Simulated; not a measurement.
System: Ta₁₀NbAl₄W, space group P1, 16 atoms in the cell.

```cif
data_structure
_symmetry_space_group_name_H-M 'P 1'
_symmetry_Int_Tables_number 1
_cell_length_a 5.6625
_cell_length_b 5.6749
_cell_length_c 9.3287
_cell_angle_alpha 87.428
_cell_angle_beta 92.812
_cell_angle_gamma 111.012
_cell_volume 279.38
loop_
_atom_site_label
_atom_site_type_symbol
_atom_site_fract_x
_atom_site_fract_y
_atom_site_fract_z
_atom_site_occupancy
Al1 Al 0.89489 0.10643 0.12696 1
Al2 Al 0.35468 0.66436 0.62616 1
Al3 Al 0.62584 0.35648 0.36994 1
Al4 Al 0.63328 0.86446 0.37298 1
Nb1 Nb 0.62440 0.87887 0.87637 1
Ta1 Ta 0.35817 0.16024 0.62679 1
Ta2 Ta 0.85399 0.13506 0.61786 1
Ta3 Ta 0.38995 0.61731 0.12973 1
Ta4 Ta 0.89111 0.60631 0.12770 1
Ta5 Ta 0.84978 0.63154 0.62083 1
Ta6 Ta 0.62512 0.37783 0.87993 1
Ta7 Ta 0.13584 0.38106 0.37835 1
Ta8 Ta 0.12298 0.37807 0.87517 1
Ta9 Ta 0.13807 0.88321 0.37158 1
Ta10 Ta 0.12446 0.88000 0.87848 1
W1 W 0.39102 0.11754 0.12520 1
```

Method: DFT PBE, scalar-relativistic, plane waves, PAW, no spin polarisation, 6×7×4 k mesh.

What does the calculation give for the electronic structure?

It is a metal. The density of states at the Fermi level is about 12 per eV and cell (mean within 0.25 eV), or 0.74 per atom. By projected weight, the states within 0.3 eV of the Fermi level are Ta (75 %). The tallest peak in the window is at −0.9 eV; by projected weight it is Ta (75 %).

The structure was built from a prototype or by substitution, so it need not be a known phase. Spin-orbit coupling is left out, which matters for W and Ta.

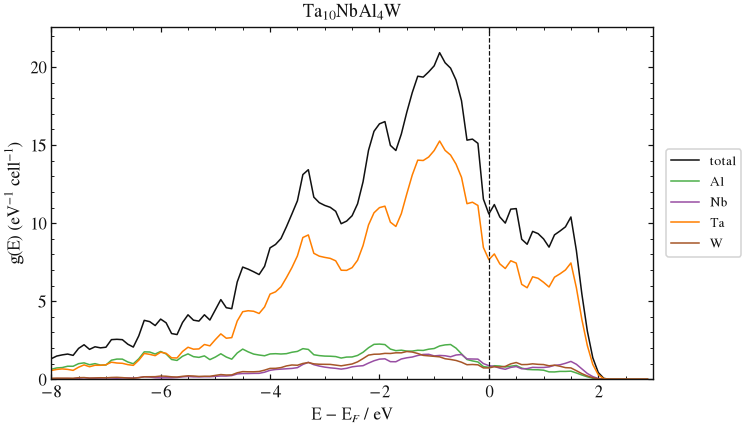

Density of states. Energies are counted from the Fermi level. The partial curves are projected on Löwdin-orthogonalised atomic shells.

The PBE single point behind this (16 atoms in its input) took 3.5 min of wall time on 4 threads of Arm Neoverse N1, with a peak memory of 1.9 GiB. Launch command: `dft run input.yaml --threads 4 --pin off --max-ram 9216MiB --backend cpu --events-out ev --progress --plain --runs-dir out`. The host was shared, so the time is rough. The program was a development build.
